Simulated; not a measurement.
## Nudged elastic band of CH$_{2}$OS

CH$_{2}$OS, computed with RKS r2SCAN-D4/def2-SVPD.

It belongs to a series of runs on one base structure; here: band between the two ends. Figures and captions count atoms from 1; the log counts them from 0 in places.

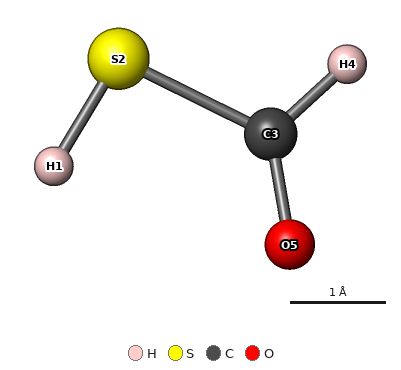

The starting structure (ball-and-stick view, seen at a tilt; atoms are numbered from 1 in the order of the input). Bond lengths as drawn: C–H 1.11 Å, C–O 1.20 Å, C–S 1.79 Å and H–S 1.35 Å.

**Input file**
```yaml
crystal:
  periodic: [false, false, false]
  atoms:
    - { symbol: H, position_ang: [-0.526604, -1.639325, -0.344193] }
    - { symbol: S, position_ang: [0.592425, -0.944962, -0.658764] }
    - { symbol: C, position_ang: [0.065899, 0.548097, 0.171327] }
    - { symbol: H, position_ang: [0.839509, 1.343876, 0.072806] }
    - { symbol: O, position_ang: [-0.971328, 0.692414, 0.758723] }
basis:
  gaussian: { orbitals: def2-SVPD }
hamiltonian:
  xc: r2scan
  dispersion: d4
neb:
  order_check: false
  images: 5
  f_tol: 0.03
  max_iterations: 60
  final_atoms:
    - { symbol: H, position_ang: [-1.15498461, -0.87748358, 0.26441976] }
    - { symbol: S, position_ang: [1.18815722, -0.76416796, -0.89725272] }
    - { symbol: C, position_ang: [0.28509449, 0.28526945, -0.03952541] }
    - { symbol: H, position_ang: [0.59302226, 1.3155228, 0.18871804] }
    - { symbol: O, position_ang: [-0.91138837, 0.04095928, 0.48353934] }
  initial_path:
    images:
      - { positions_ang: [[-0.526604, -1.639325, -0.344193], [0.592425, -0.944962, -0.658764], [0.065899, 0.548097, 0.171327], [0.839509, 1.343876, 0.072806], [-0.971328, 0.692414, 0.758723]] }
      - { positions_ang: [[-0.61842709, -1.42452054, -0.21649534], [0.66386087, -0.93850273, -0.69300616], [0.11755465, 0.49703815, 0.12558123], [0.79386983, 1.3478981, 0.09775629], [-0.95695726, 0.51818703, 0.68606298]] }
      - { positions_ang: [[-0.71025018, -1.20971608, -0.08879769], [0.73529674, -0.93204346, -0.72724832], [0.16921029, 0.44597929, 0.07983547], [0.74823067, 1.35192019, 0.12270658], [-0.94258652, 0.34396006, 0.61340295]] }
      - { positions_ang: [[-0.80207328, -0.99491162, 0.03889997], [0.80673261, -0.9255842, -0.76149047], [0.22086594, 0.39492044, 0.0340897], [0.7025915, 1.35594229, 0.14765687], [-0.92821577, 0.16973309, 0.54074293]] }
      - { positions_ang: [[-0.91971039, -0.95576894, 0.11407323], [0.93387415, -0.87177878, -0.80674456], [0.24227545, 0.35837011, 0.00955133], [0.66606842, 1.34246913, 0.16134393], [-0.92260664, 0.12680849, 0.52167507]] }
      - { positions_ang: [[-1.0373475, -0.91662626, 0.18924649], [1.06101569, -0.81797337, -0.85199864], [0.26368497, 0.32181978, -0.01498704], [0.62954534, 1.32899597, 0.17503098], [-0.9169975, 0.08388388, 0.50260721]] }
      - { positions_ang: [[-1.15498461, -0.87748358, 0.26441976], [1.18815722, -0.76416796, -0.89725272], [0.28509449, 0.28526945, -0.03952541], [0.59302226, 1.3155228, 0.18871804], [-0.91138837, 0.04095928, 0.48353934]] }
```

Command:
```bash
dft run input.yaml --threads 2 --pin off --max-ram 3072MiB --backend cpu --events-out ev --progress --plain --runs-dir out
```

**Output**
```
Engine: dft, x86_64-unknown-linux-gnu
Functional definition: r2SCAN
  parameter k0 = 0.174
  parameter k1 = 0.065
  parameter a1 = 4.9479
  exchange = r2scan_x(k0 = k0, k1 = k1, a1 = a1)
  correlation = r2scan_c
752 factors; their error is unknown
mean field evaluation 1: about -13938.8489 eV, gradient 5.0e1 eV
mean field evaluation 2: about -13877.4892 eV, gradient 1.5e2 eV
mean field evaluation 4: about -13943.5447 eV, gradient 1.4e1 eV
mean field evaluation 8: about -13943.9789 eV, gradient 1.6e-1 eV
mean field evaluation 16: about -13943.9478 eV, gradient 3.7e-5 eV
mean field -13943.94776372 eV, -512.4306287696 hartree, gradient 6.0e-6 eV, S^2 0.000000; 0 other end points of the search recorded, 0 dependent functions left out
the calculation of the forces begins
reference -13943.94778099 eV, -512.4306294041 hartree; 16, 16 occupied and 70, 70 virtual orbitals, 752 factors
752 factors; their error is unknown
mean field evaluation 32: about -13943.8596 eV, gradient 2.8e-3 eV
mean field -13943.85962624 eV, -512.4273897768 hartree, gradient 4.0e-5 eV, S^2 0.000000; 0 other end points of the search recorded, 0 dependent functions left out
[... from here on the field's lines of each further geometry are left out, up to the last ...]
NEB iter   1: max|band force component| = 2.270e0 eV/Å  barrier→ = 1.2479 eV  barrier← = 1.1594 eV  Δτ_max = 0.1590 Å  (197 SCF iters)
NEB iter   2: max|band force component| = 1.417e0 eV/Å  barrier→ = 1.3218 eV  barrier← = 1.2332 eV  Δτ_max = 0.0547 Å  (169 SCF iters)
NEB iter   3: max|band force component| = 8.622e-1 eV/Å  barrier→ = 1.2525 eV  barrier← = 1.1639 eV  Δτ_max = 0.1932 Å  (157 SCF iters)
NEB iter   4: max|band force component| = 4.558e0 eV/Å  barrier→ = 2.0036 eV  barrier← = 1.9150 eV  Δτ_max = 0.1042 Å  (180 SCF iters)
NEB iter   5: max|band force component| = 2.144e0 eV/Å  barrier→ = 1.3350 eV  barrier← = 1.2465 eV  Δτ_max = 0.0967 Å  (186 SCF iters)
NEB iter   6: max|band force component| = 1.275e0 eV/Å  barrier→ = 1.2526 eV  barrier← = 1.1640 eV  Δτ_max = 0.0378 Å  (167 SCF iters)
NEB iter   7: max|band force component| = 6.570e-1 eV/Å  barrier→ = 1.2403 eV  barrier← = 1.1518 eV  CI = image 3  Δτ_max = 0.0725 Å  (161 SCF iters)
NEB iter   8: max|band force component| = 2.996e-1 eV/Å  barrier→ = 1.3022 eV  barrier← = 1.2136 eV  CI = image 3  Δτ_max = 0.0083 Å  (166 SCF iters)
NEB iter   9: max|band force component| = 1.656e-1 eV/Å  barrier→ = 1.3013 eV  barrier← = 1.2127 eV  CI = image 3  Δτ_max = 0.0058 Å  (164 SCF iters)
NEB iter  10: max|band force component| = 5.012e-2 eV/Å  barrier→ = 1.3008 eV  barrier← = 1.2122 eV  CI = image 3  Δτ_max = 0.0014 Å  (165 SCF iters)
the calculation of the forces begins
reference -13943.69830827 eV, -512.4214614507 hartree; 16, 16 occupied and 70, 70 virtual orbitals, 752 factors
752 factors; their error is unknown
mean field evaluation 576: about -13942.6470 eV, gradient 2.7e-4 eV
mean field -13942.64703188 eV, -512.3828277559 hartree, gradient 2.5e-5 eV, S^2 0.000000; 1 other end points of the search recorded, 0 dependent functions left out
the calculation of the forces begins
reference -13942.64704832 eV, -512.3828283601 hartree; 16, 16 occupied and 70, 70 virtual orbitals, 752 factors
NEB iter  11: max|band force component| = 1.387e-2 eV/Å  barrier→ = 1.3008 eV  barrier← = 1.2122 eV  CI = image 3  Δτ_max = 0.0000 Å  (302 SCF iters)
```

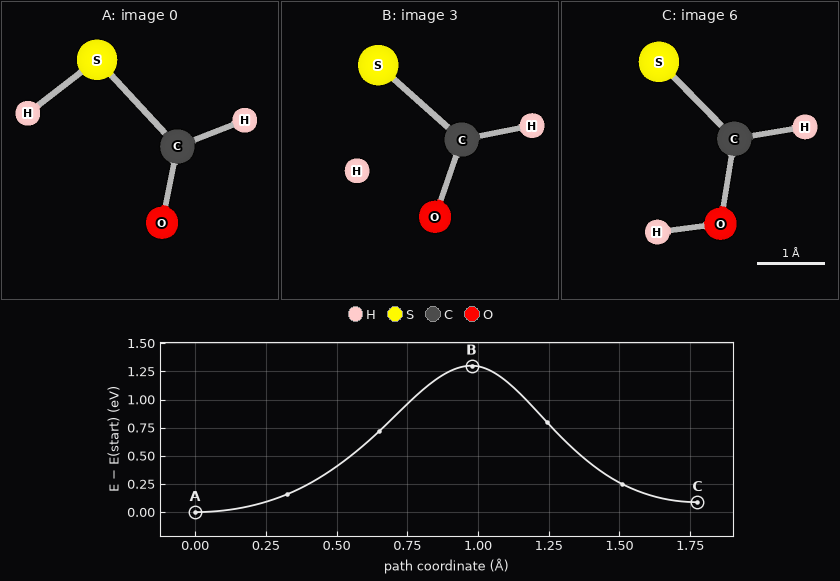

Images of the last band (counted from 0; ball-and-stick, seen at a tilt) above the energy along the path; the line is a cubic interpolation that uses the forces. The highest image is number 3, 1.301 eV above the start and 1.212 eV above the end (the climbing image); the end lies 0.089 eV above the start. The path is 1.78 Å long. The band converged in 11 iterations.

```
Total energy: -13942.66334991 eV, -512.3834274326 hartree
Atom 0 at    -0.719958    -1.007946    -0.008210 Å, force     0.003232     0.003055    -0.000971 eV/Å
Atom 1 at     0.765772    -0.968664    -0.756646 Å, force     0.001307     0.000238    -0.000409 eV/Å
Atom 2 at     0.190824     0.399377     0.051689 Å, force    -0.013754     0.001086     0.007835 eV/Å
Atom 3 at     0.711683     1.364636     0.146288 Å, force     0.006149    -0.001998    -0.004272 eV/Å
Atom 4 at    -0.948420     0.212698     0.566779 Å, force     0.003066    -0.002381    -0.002183 eV/Å
Dipole moment:     0.136989     0.150221    -0.013988 e Å
this run last wrote the band of iteration 11 to [file]
```

**The last band as extended XYZ (Å, eV, eV/Å)**
```
5
Properties=species:S:1:pos:R:3:forces:R:3 image=0 energy=-13943.96413
H    -0.5266   -1.6393   -0.3442    0.0000  -0.0074  -0.0028
S     0.5924   -0.9450   -0.6588   -0.0012   0.0214   0.0073
C     0.0659    0.5481    0.1713    0.0165  -0.0141  -0.0081
H     0.8395    1.3439    0.0728    0.0032  -0.0076  -0.0066
O    -0.9713    0.6924    0.7587   -0.0185   0.0077   0.0102
5
Properties=species:S:1:pos:R:3:forces:R:3 image=1 energy=-13943.80500
H    -0.5733   -1.4144   -0.2368    0.1503  -0.7284  -0.3494
S     0.6290   -0.9808   -0.6895   -0.1171   0.0758   0.0876
C     0.1049    0.5016    0.1342   -0.1279   0.1611   0.1262
H     0.8020    1.3633    0.0998    0.1343  -0.0050  -0.0703
O    -0.9627    0.5304    0.6921   -0.0396   0.4965   0.2059
5
Properties=species:S:1:pos:R:3:forces:R:3 image=2 energy=-13943.24383
H    -0.6145   -1.1885   -0.1295    0.8345  -1.3806  -0.9464
S     0.6711   -0.9983   -0.7191   -0.6442  -0.1604   0.2711
C     0.1428    0.4501    0.0952   -0.3762   0.3887   0.3392
H     0.7528    1.3682    0.1258    0.2398   0.0537  -0.1033
O    -0.9524    0.3686    0.6275   -0.0539   1.0987   0.4394
5
Properties=species:S:1:pos:R:3:forces:R:3 image=3 energy=-13942.66333
H    -0.7200   -1.0079   -0.0082    0.0032   0.0031  -0.0010
S     0.7658   -0.9687   -0.7566    0.0013   0.0002  -0.0004
C     0.1908    0.3994    0.0517   -0.0138   0.0011   0.0078
H     0.7117    1.3646    0.1463    0.0061  -0.0020  -0.0043
O    -0.9484    0.2127    0.5668    0.0031  -0.0024  -0.0022
5
Properties=species:S:1:pos:R:3:forces:R:3 image=4 energy=-13943.16425
H    -0.8352   -0.9050    0.0910   -1.4136   1.2294   1.1870
S     0.8824   -0.9184   -0.7978    1.0801   0.3773  -0.4152
C     0.2275    0.3654    0.0195    0.4717  -0.3915  -0.3866
H     0.6718    1.3628    0.1646   -0.2151  -0.1197   0.0646
O    -0.9466    0.0953    0.5226    0.0768  -1.0956  -0.4498
5
Properties=species:S:1:pos:R:3:forces:R:3 image=5 energy=-13943.71425
H    -0.9919   -0.8807    0.1796   -0.8007   0.1888   0.4837
S     1.0353   -0.8461   -0.8491    0.6464   0.2602  -0.2355
C     0.2603    0.3257   -0.0118    0.1847  -0.2102  -0.1721
H     0.6264    1.3459    0.1822   -0.1196  -0.1203   0.0165
O    -0.9303    0.0552    0.4991    0.0892  -0.1186  -0.0925
5
Properties=species:S:1:pos:R:3:forces:R:3 image=6 energy=-13943.87554
H    -1.1550   -0.8775    0.2644   -0.0003   0.0011   0.0001
S     1.1882   -0.7642   -0.8973    0.0010  -0.0009  -0.0006
C     0.2851    0.2853   -0.0395   -0.0017   0.0022   0.0011
H     0.5930    1.3155    0.1887    0.0006  -0.0005  -0.0005
O    -0.9114    0.0410    0.4835    0.0002  -0.0019  -0.0001
```

**Results in brief**

| quantity | value |
| --- | --- |
| outcome | converged |
| highest image above the start | 1.301 eV |
| highest image above the end | 1.212 eV |
| hardware | 2 threads of Intel Xeon (Granite Rapids), 16 GiB of memory available, shared host |
| wall time | 43 s (CPU time 83 s) |
| peak memory | 0.16 GiB |

**Notes**

Whether the highest image is a saddle point, and of what order, was not checked.
